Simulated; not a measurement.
**H2S2: test of scalar relativity from a Python script**

A script is to give a test of scalar relativity; the system is H2S2.

Program: an electronic-structure code, driven from Python. The levels of theory stand in the script. These are calculated values, not measurements.

## Step 1: The structure

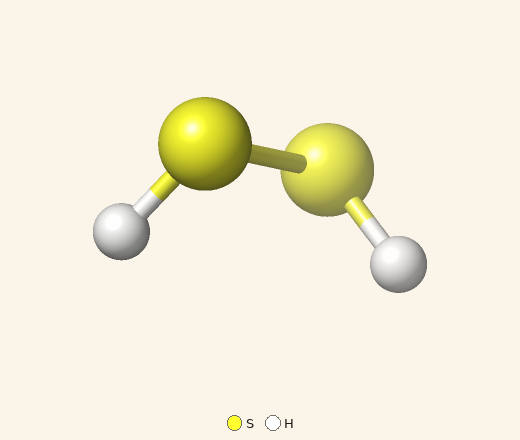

The structure that the script starts from, seen from a chosen angle (sulfur yellow, hydrogen white).

No structure file is read: the coordinates are typed or built in the script.

## Step 2: The script

run_x2c.py reads:

```python
'''Scalar relativity in H2S2.'''

import dft as az
import numpy as np


def main() -> None:
    molecule = (
        az.Crystal.molecule()
        .atom('S', (0.8486, -0.8313, 0.1849))
        .atom('S', (0.0726, 1.1242, 0.0275))
        .atom('H', (-0.2432, -1.3571, 0.8312))
        .atom('H', (-0.6225, 1.0039, -1.0639))
    )

    job = molecule.calculation().functional('HF').forces()
    # a set contracted for a scalar-relativistic Hamiltonian goes with the relativistic run
    sets = {'none': 'cc-pVTZ', 'scalar': 'cc-pVTZ-DK'}
    found = {kind: job.basis(gaussian=basis).pseudopotentials(relativity=kind).run(threads=1).report for kind, basis in sets.items()}
    for kind, each in found.items():
        dipole = 4.803205 * np.linalg.norm(each['charge_distribution']['dipole_moment_e_ang'])
        print(f'{kind:7s} E = {each["free_energy_ev"]:.4f} eV  dipole {dipole:.3f} D  largest force component {np.abs(each["forces_ev_ang"]).max():.4f} eV/A')
    print(f'relativity lowers the total energy by {found["none"]["free_energy_ev"] - found["scalar"]["free_energy_ev"]:.3f} eV')


if __name__ == '__main__':
    main()
```

## Step 3: The calls as engine input

The engine receives this input (first run):

```yaml
crystal:
  periodic: [false, false, false]
  atoms:
    - { symbol: S, position_ang: [0.8486, -0.8313, 0.1849] }
    - { symbol: S, position_ang: [0.0726, 1.1242, 0.0275] }
    - { symbol: H, position_ang: [-0.2432, -1.3571, 0.8312] }
    - { symbol: H, position_ang: [-0.6225, 1.0039, -1.0639] }
basis:
  gaussian:
    orbitals: cc-pVTZ
hamiltonian:
  xc: hf
  pseudopotentials:
    relativity: none
output:
  forces: true
```

## Step 4: Running it

Launch:

```sh
> python run_x2c.py
```

Output:

```text
none    E = -21667.2946 eV  dipole 1.357 D  largest force component 1.4419 eV/A
scalar  E = -21726.1054 eV  dipole 1.338 D  largest force component 1.4341 eV/A
relativity lowers the total energy by 58.811 eV
```

Wall time 2.2 s (1 thread of Arm Neoverse V1, shared host); peak memory 0.21 GiB.

## Step 5: Inputs of later runs

The engine's inputs for the other runs:

Run 2, against run 1:

```diff
@@ -10 +10 @@
-    orbitals: cc-pVTZ
+    orbitals: cc-pVTZ-DK
@@ -14 +14 @@
-    relativity: none
+    relativity: scalar
```

## Step 6: The runs side by side

From the records of these 2 runs:

```csv
run,basis,relativity,energy (eV),SCF cycles,CPU time (s)
1,cc-pVTZ,none,-21667.2946,12,0.88
2,cc-pVTZ-DK,scalar,-21726.1054,10,0.83
```

## Step 7: Summary of results

| quantity | value |
| --- | --- |
| relativistic lowering of the total energy | 58.811 eV |
| runs compared | 2 |

What this shows: The total moves by -58.8 eV, nearly all in the cores, and the dipole from 1.36 to 1.34 D. The geometry is a force-field or estimated start, not a minimum of this method. The basis set changes with the Hamiltonian (a set recontracted for scalar relativity), and most of the change in the total lies in the cores.
